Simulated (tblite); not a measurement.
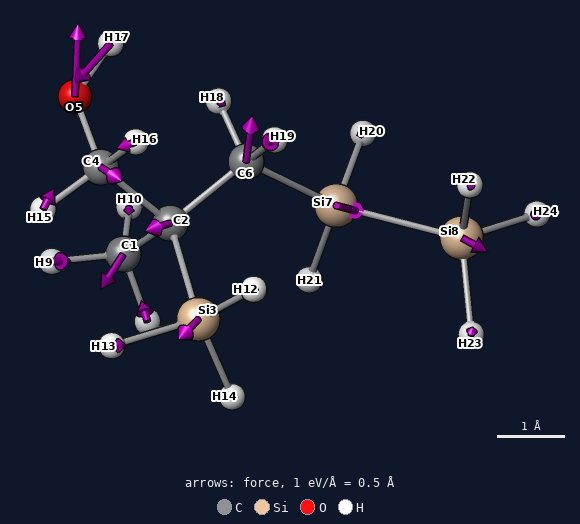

Starting geometry of C4H16OSi3 with the computed forces as purple arrows. A ball-and-stick model, seen at a tilt.

These are results of GFN2-xTB geometry optimisation, gas phase in tblite, not measurements. 

What follows when this structure is relaxed?

It isn't relaxed: the largest force vector, on the O atom, is 2.31 eV/Å. The final displacements have little in common with the starting forces (cosine between the two patterns 0.22). The largest move after the best rigid fit is that of an H atom, 0.83 Å. Largest moves by element: H 0.83 Å, O 0.39 Å, Si 0.26 Å, C 0.26 Å. Near-neighbour distances that change, for instance: C–Si 1.836 → 1.915 Å, Si–Si 2.247 → 2.311 Å, C–C 1.487 → 1.537 Å, H–O 1.007 → 0.964 Å. Among the angles between lasting bonds that change: Si–Si–H 104.3° → 111.5°, O–C–H 111.9° → 104.8°, H–Si–H 113.4° → 106.4°. Among other motions, groups turn about C–O by about 40°, C–C by about 35°. After 138 geometry steps the energy has fallen by 16.5 kcal/mol. Cost: 6.1 s on 1 thread of Intel(R) Xeon(R) Processor @ 2.50GHz, with other jobs on the host.
